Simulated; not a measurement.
## Run report: C$_{2}$H$_{5}$NOSe, nudged elastic band (part 2 of 2)

Continued. System: C$_{2}$H$_{5}$NOSe. Method: RKS B3LYP/def2-SVP. One setting was made poor on purpose. It belongs to a series of runs on one base structure; here: band between the two ends.

Geometry of the input (Å):
```
N  -0.0267  1.1470  1.4330
C  -0.2496  0.6057  0.1563
O  0.3849  -0.7233  0.0207
C  0.2959  -1.3936  -1.1045
Se -0.5264  -0.9412  -2.6229
H  0.9575  1.3130  1.6327
H  -0.4339  0.5909  2.1820
H  -1.3217  0.4636  -0.0474
H  0.1747  1.2389  -0.6374
H  0.8286  -2.3522  -1.0095
```

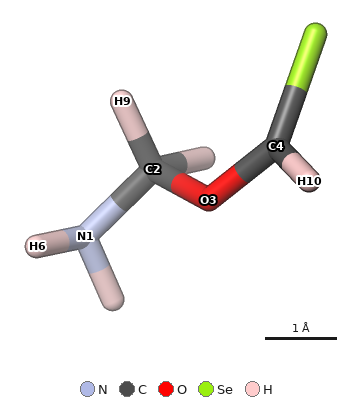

*The structure as given in the input (stick view, seen at a tilt; atoms are numbered from 1 in the order of the input).*

```
Total energy: -71029.84252721 eV, -2610.2985671186 hartree
Atom 0 at     0.622077     1.053629     1.354306 Å, force     0.000551    -0.000380    -0.000402 eV/Å
Atom 1 at     0.113768     0.628191     0.069696 Å, force     0.001117    -0.000060    -0.000220 eV/Å
Atom 2 at     0.143325    -0.808344     0.074092 Å, force    -0.001408     0.000148     0.000187 eV/Å
Atom 3 at    -0.238520    -1.490970    -0.987088 Å, force     0.000695    -0.000049    -0.000325 eV/Å
Atom 4 at    -0.852452    -0.882374    -2.542402 Å, force     0.000056     0.000129    -0.000075 eV/Å
Atom 5 at     0.054617     1.813845     1.724926 Å, force    -0.000168    -0.000216     0.000265 eV/Å
Atom 6 at     0.548577     0.282071     2.017054 Å, force     0.000023     0.000482     0.000132 eV/Å
Atom 7 at    -0.923684     0.946494    -0.152469 Å, force    -0.000685     0.000205     0.000137 eV/Å
Atom 8 at     0.745129     0.972570    -0.769508 Å, force    -0.000317    -0.000048     0.000078 eV/Å
Atom 9 at    -0.129637    -2.566210    -0.785708 Å, force     0.000135    -0.000212     0.000224 eV/Å
Dipole moment:    -0.117853     0.099775     0.504478 e Å
this run last wrote the band of iteration 54 to [file]
```

The last band as extended XYZ (Å, eV, eV/Å):
```
10
Properties=species:S:1:pos:R:3:forces:R:3 image=0 energy=-71030.19662
N    -0.0267    1.1470    1.4330    0.0004   0.0001   0.0020
C    -0.2496    0.6057    0.1563   -0.0008  -0.0015  -0.0016
O     0.3849   -0.7233    0.0207    0.0009   0.0009  -0.0009
C     0.2959   -1.3936   -1.1045    0.0034  -0.0007   0.0088
Se   -0.5264   -0.9412   -2.6229   -0.0024   0.0004  -0.0042
H     0.9575    1.3130    1.6327   -0.0010  -0.0005  -0.0003
H    -0.4339    0.5909    2.1820    0.0000   0.0004  -0.0011
H    -1.3217    0.4636   -0.0474    0.0007   0.0010  -0.0001
H     0.1747    1.2389   -0.6374   -0.0002  -0.0001   0.0003
H     0.8286   -2.3522   -1.0095   -0.0011   0.0000  -0.0029
10
Properties=species:S:1:pos:R:3:forces:R:3 image=1 energy=-71030.12805
N     0.0273    1.0954    1.4403   -0.1449   0.1667  -0.0695
C    -0.1683    0.5644    0.1727   -0.0419   0.0245  -0.0582
O     0.4252   -0.7976   -0.0021   -0.0283   0.0338   0.0464
C     0.2304   -1.4368   -1.1303    0.0298   0.0465   0.0230
Se   -0.6193   -0.8907   -2.6088    0.0157  -0.0374   0.0239
H     0.9074    1.5400    1.6613    0.1399  -0.1936   0.0406
H    -0.4647    0.6875    2.2243    0.0691  -0.0893   0.0250
H    -1.2340    0.4368   -0.0658   -0.0310   0.0054  -0.0275
H     0.2957    1.1889   -0.6033   -0.0351   0.0295  -0.0388
H     0.6835   -2.4390   -1.0855    0.0267   0.0138   0.0350
10
Properties=species:S:1:pos:R:3:forces:R:3 image=2 energy=-71030.04043
N     0.2101    0.9230    1.4981   -0.0036  -0.0030  -0.0199
C    -0.1071    0.5180    0.1990   -0.0197   0.0120   0.0360
O     0.3925   -0.8561   -0.0247    0.0028  -0.0012  -0.0163
C     0.1629   -1.4596   -1.1627    0.0062  -0.0099   0.0029
Se   -0.6722   -0.8478   -2.6218   -0.0005   0.0001  -0.0006
H     0.8401    1.7035    1.6173    0.0158  -0.0373   0.0131
H    -0.4952    0.8282    2.2162   -0.0020   0.0491  -0.0067
H    -1.1872    0.4720   -0.0172   -0.0024  -0.0118  -0.0005
H     0.3668    1.1484   -0.5688   -0.0096  -0.0034   0.0020
H     0.5725   -2.4808   -1.1324    0.0130   0.0054  -0.0099
10
Properties=species:S:1:pos:R:3:forces:R:3 image=3 energy=-71030.01510
N     0.3506    0.8817    1.5030   -0.0545   0.0315   0.0386
C    -0.0452    0.5153    0.1931   -0.0030  -0.0256   0.0174
O     0.3487   -0.8733   -0.0184    0.0323   0.0187  -0.0197
C     0.0768   -1.4703   -1.1536   -0.0427  -0.0122   0.0103
Se   -0.7109   -0.8099   -2.6146    0.0144   0.0009  -0.0033
H     0.6713    1.8413    1.5748    0.0689  -0.0161  -0.0357
H    -0.3532    0.7016    2.2136   -0.0187   0.0060  -0.0071
H    -1.1288    0.5529   -0.0230   -0.0109  -0.0047   0.0083
H     0.4669    1.1283   -0.5653   -0.0097  -0.0058   0.0090
H     0.4070   -2.5187   -1.1068    0.0239   0.0074  -0.0179
10
Properties=species:S:1:pos:R:3:forces:R:3 image=4 energy=-71029.98162
N     0.4531    0.8920    1.4750   -0.0144  -0.0067   0.0164
C     0.0092    0.5428    0.1653    0.0042  -0.0105  -0.0031
O     0.3119   -0.8595   -0.0109    0.0065  -0.0154   0.0017
C    -0.0159   -1.4782   -1.1221    0.0080   0.0129  -0.0196
Se   -0.7561   -0.8116   -2.6017   -0.0050  -0.0012   0.0038
H     0.5202    1.9010    1.5845    0.0640  -0.0027  -0.0178
H    -0.1680    0.5301    2.1970   -0.0461   0.0439   0.0096
H    -1.0719    0.6547   -0.0517   -0.0122  -0.0192   0.0148
H     0.5593    1.1215   -0.5959   -0.0202  -0.0023   0.0102
H     0.2413   -2.5440   -1.0365    0.0153   0.0010  -0.0161
10
Properties=species:S:1:pos:R:3:forces:R:3 image=5 energy=-71029.93413
N     0.5408    0.9205    1.4395   -0.0217  -0.0239   0.0057
C     0.0560    0.5748    0.1329    0.0003  -0.0011   0.0138
O     0.2664   -0.8406    0.0071    0.0113  -0.0131  -0.0106
C    -0.0966   -1.4784   -1.0849    0.0008  -0.0052  -0.0072
Se   -0.7869   -0.8196   -2.5888   -0.0064   0.0061   0.0009
H     0.3623    1.9067    1.6270    0.0909   0.0120  -0.0293
H     0.0394    0.3845    2.1489   -0.0665   0.0486   0.0197
H    -1.0191    0.7578   -0.0742   -0.0138  -0.0305   0.0182
H     0.6330    1.0975   -0.6503   -0.0215   0.0065   0.0139
H     0.0878   -2.5544   -0.9542    0.0265   0.0007  -0.0249
10
Properties=species:S:1:pos:R:3:forces:R:3 image=6 energy=-71029.87567
N     0.6071    0.9757    1.3942    0.0104  -0.0225   0.0153
C     0.0921    0.6061    0.0984   -0.0061  -0.0214   0.0040
O     0.2112   -0.8212    0.0342    0.0069  -0.0082  -0.0002
C    -0.1808   -1.4826   -1.0354    0.0350   0.0087  -0.0152
Se   -0.8252   -0.8449   -2.5668   -0.0175  -0.0008   0.0037
H     0.2176    1.8757    1.6741    0.0852   0.0351  -0.0198
H     0.2910    0.2937    2.0847   -0.0865   0.0283   0.0188
H    -0.9701    0.8566   -0.1030   -0.0184  -0.0236   0.0189
H     0.6913    1.0502   -0.7167   -0.0219   0.0080  -0.0028
H    -0.0510   -2.5602   -0.8608    0.0129  -0.0036  -0.0227
10
Properties=species:S:1:pos:R:3:forces:R:3 image=7 energy=-71029.84229
N     0.6221    1.0536    1.3543    0.0006  -0.0004  -0.0004
C     0.1138    0.6282    0.0697    0.0011  -0.0001  -0.0002
O     0.1433   -0.8083    0.0741   -0.0014   0.0001   0.0002
C    -0.2385   -1.4910   -0.9871    0.0007   0.0000  -0.0003
Se   -0.8525   -0.8824   -2.5424    0.0001   0.0001  -0.0001
H     0.0546    1.8138    1.7249   -0.0002  -0.0002   0.0003
H     0.5486    0.2821    2.0171    0.0000   0.0005   0.0001
H    -0.9237    0.9465   -0.1525   -0.0007   0.0002   0.0001
H     0.7451    0.9726   -0.7695   -0.0003   0.0000   0.0001
H    -0.1296   -2.5662   -0.7857    0.0001  -0.0002   0.0002
10
Properties=species:S:1:pos:R:3:forces:R:3 image=8 energy=-71029.93659
N     0.5861    1.1369    1.3177   -0.0409   0.0450  -0.0095
C     0.1440    0.6453    0.0492    0.0078   0.0068  -0.0040
O     0.0354   -0.8020    0.1181   -0.0585   0.0074   0.0194
C    -0.3240   -1.4968   -0.9414   -0.0234  -0.0003   0.0140
Se   -0.8632   -0.9067   -2.5331    0.0173  -0.0022  -0.0088
H    -0.1386    1.6545    1.8042   -0.1625  -0.1169   0.0722
H     0.8870    0.3745    1.9220    0.2024   0.0494  -0.0558
H    -0.8379    1.0550   -0.2413    0.0355   0.0575  -0.0516
H     0.8475    0.8596   -0.7745    0.0547  -0.0492   0.0094
H    -0.2530   -2.5714   -0.7180   -0.0322   0.0026   0.0146
10
Properties=species:S:1:pos:R:3:forces:R:3 image=9 energy=-71030.12292
N     0.5432    1.1917    1.2892   -0.0437   0.0290  -0.0033
C     0.1720    0.6528    0.0396    0.0033   0.0104   0.0000
O    -0.0601   -0.7968    0.1486   -0.0388  -0.0012   0.0090
C    -0.4183   -1.4972   -0.9037   -0.0241   0.0013   0.0062
Se   -0.8450   -0.9270   -2.5393    0.0265  -0.0027  -0.0125
H    -0.2500    1.4273    1.8777   -0.0927  -0.1436   0.0569
H     1.1686    0.5790    1.8093    0.1489   0.1096  -0.0597
H    -0.7500    1.1193   -0.3380    0.0282   0.0225  -0.0427
H     0.9532    0.7678   -0.7297    0.0425  -0.0278   0.0333
H    -0.4304   -2.5681   -0.6508   -0.0500   0.0025   0.0127
10
Properties=species:S:1:pos:R:3:forces:R:3 image=10 energy=-71030.19663
N    -0.0283    1.1463    1.4336    0.0004   0.0000   0.0002
C    -0.2479    0.6066    0.1555   -0.0017   0.0008   0.0010
O     0.3879   -0.7216    0.0197    0.0012  -0.0008   0.0001
C     0.2962   -1.3935   -1.1043    0.0004   0.0013   0.0003
Se   -0.5310   -0.9437   -2.6210    0.0000  -0.0005  -0.0002
H    -0.4374    0.5889    2.1805   -0.0002   0.0003  -0.0001
H     0.9554    1.3118    1.6360   -0.0003   0.0001  -0.0003
H    -1.3195    0.4643   -0.0509    0.0007   0.0009  -0.0002
H     0.1779    1.2413   -0.6363   -0.0003  -0.0012   0.0002
H     0.8300   -2.3515   -1.0100   -0.0003  -0.0009  -0.0010
```

Key numbers:

```json
{"quantity": "outcome", "value": "converged"}
{"quantity": "highest image above the start", "value": "0.354 eV"}
{"quantity": "highest image above the end", "value": "0.354 eV"}
{"quantity": "wall time", "value": "14 min (CPU time 27 min)"}
{"quantity": "peak memory", "value": "0.3 GiB"}
```

A deliberately poor setting: straight start. Whether the highest image is a saddle point, and of what order, was not checked.

Hardware used: 2 threads of Intel Xeon 6975P-C (Granite Rapids). The host was shared, and the program was a development build.
